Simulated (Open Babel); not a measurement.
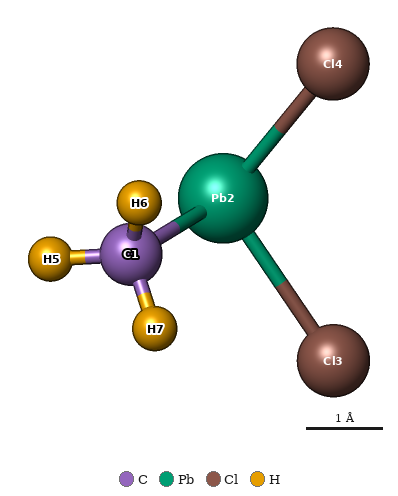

The structure as given in the input (ball-and-stick view, seen at an oblique angle; atoms are numbered from 1 in the order of the input). Sticks mark near contacts. Bond lengths as drawn: Cl–Pb 2.61 Å, C–H 1.08 to 1.09 Å and C–Pb 2.40 Å.

**CH₃Cl₂Pb (charge −1): optimise calculation**

CH₃Cl₂Pb, charge −1, SMILES [CH3][Pb-]([Cl])[Cl], computed with UFF (Open Babel 3.2.1).

The geometry comes from this level: GFN2-xTB.

## Input file (geom.xyz)
```
7

C     -1.033460    -0.001700    -0.010310
Pb     1.161720     0.001720    -0.982990
Cl     2.046150    -2.096670     0.289000
Cl     2.035410     2.105320     0.288230
H     -1.782520    -0.144760    -0.789970
H     -1.261030     0.933400     0.491200
H     -1.166290    -0.797300     0.714840
```

Hardware: 1 thread of Intel Xeon (Granite Rapids), 128 GiB of memory available, shared host.

Command:
```bash
obminimize -ff UFF -o xyz geom.xyz
```

## Log
```
A T O M   T Y P E S

IDX	TYPE	RING
1	C_3	NO
2	Pb3	NO
3	Cl	NO
4	Cl	NO
5	H_	NO
6	H_	NO
7	H_	NO

S E T T I N G   U P   C A L C U L A T I O N S

SETTING UP BOND CALCULATIONS...
SETTING UP ANGLE CALCULATIONS...
SETTING UP TORSION CALCULATIONS...
SETTING UP OOP CALCULATIONS...
SETTING UP VAN DER WAALS CALCULATIONS...

C O N J U G A T E   G R A D I E N T S

STEPS = 2500

STEP n     E(n)       E(n-1)
--------------------------------
    1      39.866     111.341
   10      11.597      12.001
   20       9.995      10.027
   30       9.338       9.338
   40       8.909       8.909
   50       8.106       8.209
   60       7.456       7.576
   70       6.770       6.806
   80       5.448       5.778
   90       4.213       4.213
  100       3.326       3.326
  110       2.490       2.490
  120       1.607       1.787
  130       1.084       1.096
  140       0.301       0.354
  150      -0.265      -0.103
  160      -0.526      -0.494
  170      -0.746      -0.721
  180      -0.865      -0.865
  190      -1.010      -1.002
  200      -1.112      -1.102
  210      -1.215      -1.212
  220      -1.256      -1.247
  230      -1.273      -1.272
  240      -1.282      -1.282
  243      -1.284      -1.284
    CONJUGATE GRADIENTS HAS CONVERGED
7

C         -1.04408       -0.00113       -0.00362
Pb         1.05749        0.10324       -0.65351
Cl         2.10536       -2.03515       -0.29300
Cl         2.20561        1.78683        0.62958
H         -1.58274       -0.75398       -0.61420
H         -1.52069        0.99241       -0.13397
H         -1.08483       -0.29361        1.06566
Time: 0.004246seconds. Iterations per second: 57465.9
```

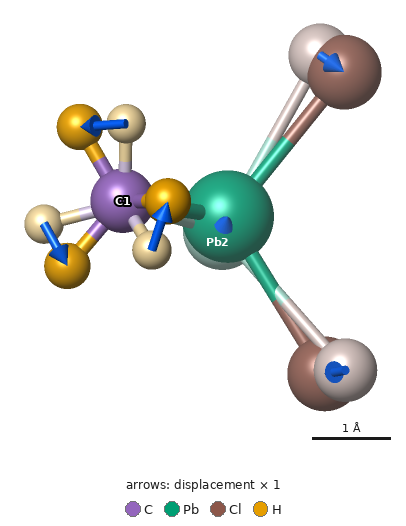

Start (faint) and end (solid) with the displacements as blue arrows, at true length (ball-and-stick view, seen at a tilt). The two geometries are laid on each other by the best rigid fit. The atom that moves furthest after the best rigid fit is H6 (0.72 Å). By element the largest moves are H 0.72 Å, Cl 0.52 Å, Pb 0.36 Å, C 0.05 Å. Distances before and after: Pb2–Cl3 2.608 → 2.408 Å, C1–Pb2 2.401 → 2.202 Å, C1–H7 1.085 → 1.109 Å, C1–H5 1.091 → 1.109 Å. Among the angles that change: C1–Pb2–Cl3 96.4° → 109.2°, Pb2–C1–H7 112.6° → 109.4°, Pb2–C1–H6 112.2° → 109.4°. (Atoms are counted from 1 in the order of the input.)

## Key numbers

- outcome: converged
- total energy: −0.000489 hartree
- peak memory: 0.065 GiB

## Notes

The record of the run, not the program, notes: Open Babel gives every UFF torsion about a bond the whole barrier.
